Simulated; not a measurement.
# Pair distributions of amorphous Ta₂O₅

Amorphous Ta₂O₅ at 7.20 g/cm³. 77 atoms were held at 3200 K for 0.7 ps with the machine-learned potential MACE-MP-0b2 and cooled to 300 K within 2.7 ps, a quench that leaves the atoms little time to order. After that the atoms were relaxed with PBE in the fixed cell. The density is an input, not a result. At this density PBE finds a pressure of 1.6 GPa: the cell would rather grow. g(r) compares the number of pairs at each distance with that of a uniform spread of atoms; distances are smeared by 0.07 Å.

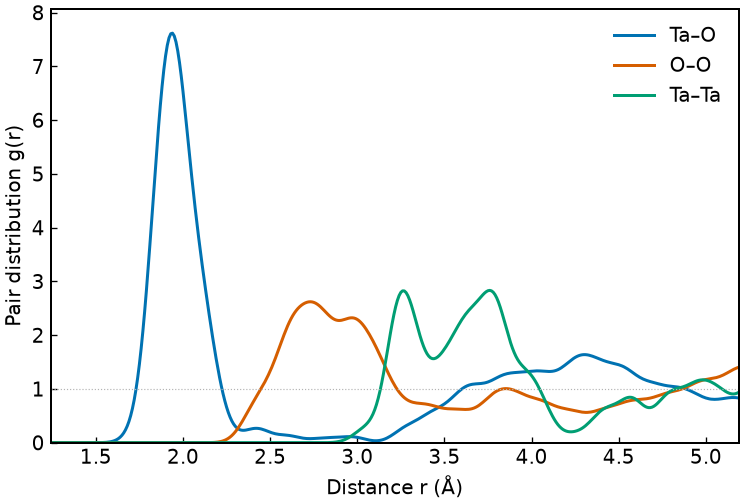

**Which pair of atoms stands closest, and where is its first peak?** Ta–O, at 1.94 Å.

**How many O neighbours has a Ta atom, and does the number depend on a cutoff?** g(r) of Ta–O peaks at 1.9 Å. Counted to 2.4 Å, a Ta atom has 5.5 O neighbours on average, and 0.1 Å less or more makes that 5.4 or 5.6.

Values given without a source come from calculations.

Run time: 2.1 min on 4 threads of Arm Neoverse V2, shared host (relaxation of atoms, PBE, Ta2O5, 77 atoms, k-mesh 1×1×1, cutoff 420 eV).
